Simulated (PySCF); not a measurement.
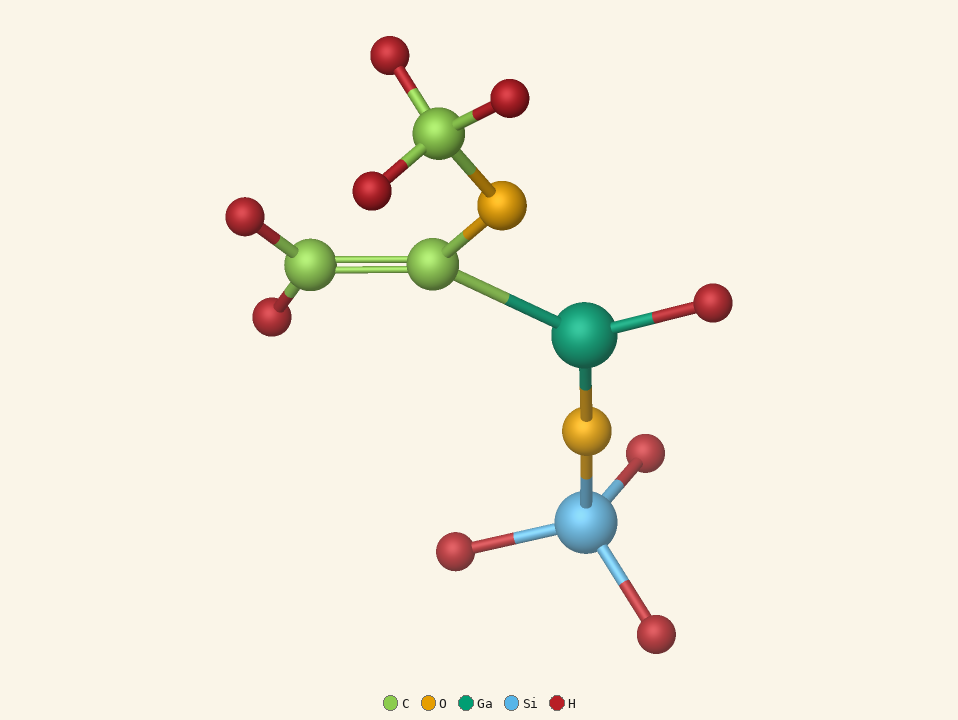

The computed structure is the end point of a GFN2-xTB optimisation. No frequency run is at hand to confirm it as a minimum. Properties computed with CAM-B3LYP/def2-SVPD, gas phase (PySCF 2.14.0). Excitations: vertical, linear response.

Predict the main results.

The species is C3H9GaO2Si (`C=[C](OC)[GaH][O][SiH3]`).
- dipole moment: 2.25 D
- HOMO energy (Kohn–Sham orbital): −8.33 eV
- LUMO energy (Kohn–Sham orbital): −0.21 eV
- HOMO–LUMO gap: 8.12 eV
- mean static polarisability: 99.0 bohr³
- lowest vertical singlet excitation: 5.29 eV
- its oscillator strength: 0.002
- brightest of the 8 lowest singlets: 6.91 eV
- its oscillator strength: 0.14

The geometry is semi-empirical. Around Ga, Si such bond lengths and angles can be off by a tenth of an ångström or more and by several degrees, and values that hang on the shape move with them.

Run time: the TDDFT CAM-B3LYP/def2-SVPD run behind this (16 atoms in its input) took 2 min (wall time) on one thread of Arm Neoverse N1, with a peak memory of 1.1 GiB. The host was shared with other jobs.
